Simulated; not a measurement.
## Electronic structure of BClF2 in real space

The calculation's input:

```
crystal:
  periodic: [false, false, false]
  atoms:
    - { symbol: B, position_ang: [0.0, 0.0, 0.0] }
    - { symbol: F, position_ang: [0.0, 0.0, 1.32] }
    - { symbol: Cl, position_ang: [1.6108, 0.0, -0.93] }
    - { symbol: F, position_ang: [-1.1431, 0.0, -0.66] }
basis:
  gaussian: { orbitals: "6-31G*" }
hamiltonian:
  xc: b3lyp
  dispersion: d4
relax:
  f_tol: 0.02
  max_steps: 40
output:
  orbitals: {}
```

Launched as:

```sh
dft run input.yaml --threads 1 --pin off --max-ram 2048MiB --backend cpu --events-out ev --progress --plain --runs-dir out
```

The fields are those of the run's last geometry, not of the input's.

These are results of RKS B3LYP-D4/6-31G* in the program, not measurements.

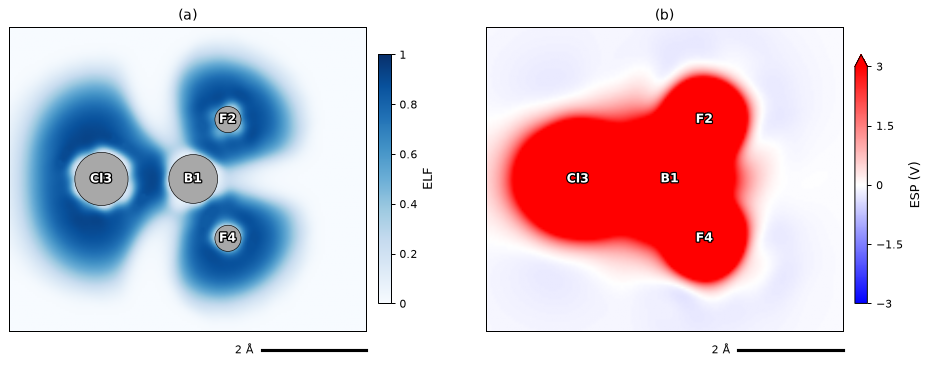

Figure 1. (a) ELF; (b) molecular electrostatic potential on the molecular plane. Grey discs cover the atomic cores in the ELF map.

Q: Read the bonding off the picture.

A: The plane passes through B, F and Cl nuclei.
B–F (1.32 Å): the ELF peaks at about 0.85 between the atoms; a shared but strongly polarised pair.
B–Cl (1.76 Å): the ELF peaks at about 0.90 between the atoms; a polar covalent bond.
The ELF also peaks beside F4, Cl3 and F2, away from the bonds: lone-pair regions.
In this plane, outside the dense part of the molecule, the potential is most negative (−0.3 V) near F2 and F4.

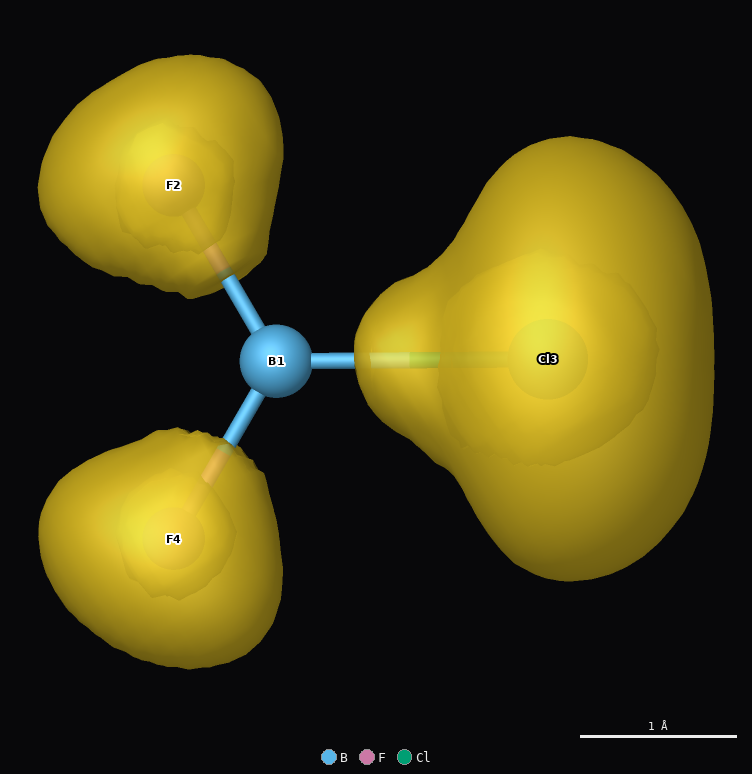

Figure 2. Isosurface of the electron localisation function at 0.75 (yellow), seen across its widest extent. Only the valence region is drawn (cores and ρ < 0.01 e/Å³ removed).

Q: Identify the bonds, lone pairs and shells in this picture.

A: The surface consists of one region on Cl in which the atom's valence shell and bonds are merged and two regions on F in which the atom's valence shell and bonds are merged.

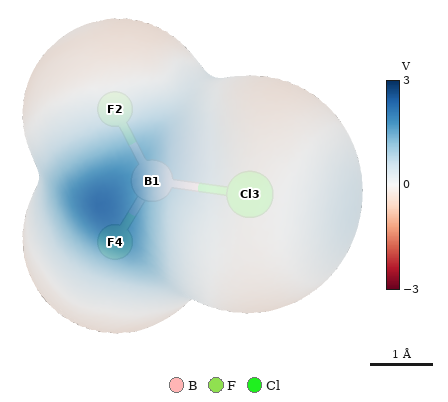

Figure 3. The molecular electrostatic potential painted on the density surface at 0.002 e/bohr³, seen at a tilt; red is negative and blue positive.

Q: Where is the surface potential most negative and most positive?

A: The most negative region (about −0.3 V) lies over F2, Cl3 and F4, the most positive (about +2.3 V) over B1. Cl3 shows a σ-hole: about +0.4 V at the tip opposite its bond, against about −0.1 V on its flanks.

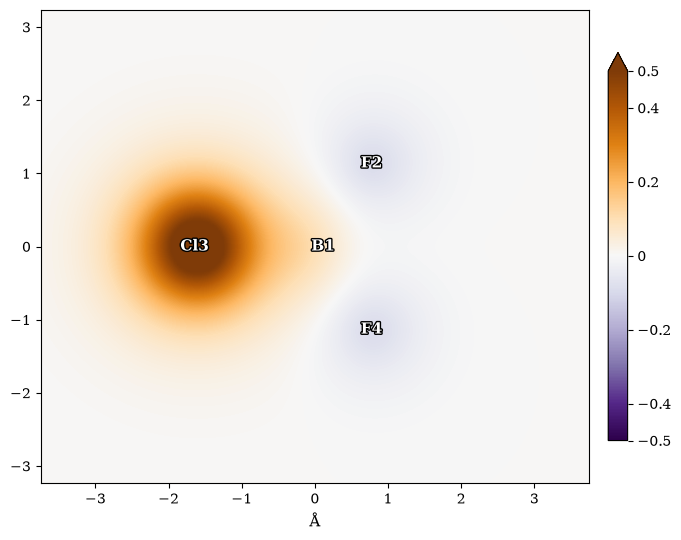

Figure 4. The HOMO−1 on a plane 0.8 Å above the molecular plane (values in Å⁻³ᐟ²; the overall sign is arbitrary).

Q: Where does this orbital lie, and at what energy?

A: Its weight (Hirshfeld) is mainly on Cl3 (about 85 %); it changes sign across the molecular plane (π type). Its energy is −9.73 eV.

Cost: the B3LYP-D4/6-31G* relaxation behind this (4 atoms in its input) took 9.3 s of wall time on one thread of Arm Neoverse V1, with a peak memory of 0.11 GiB. The host was shared, so the time is rough. The program was a development build.
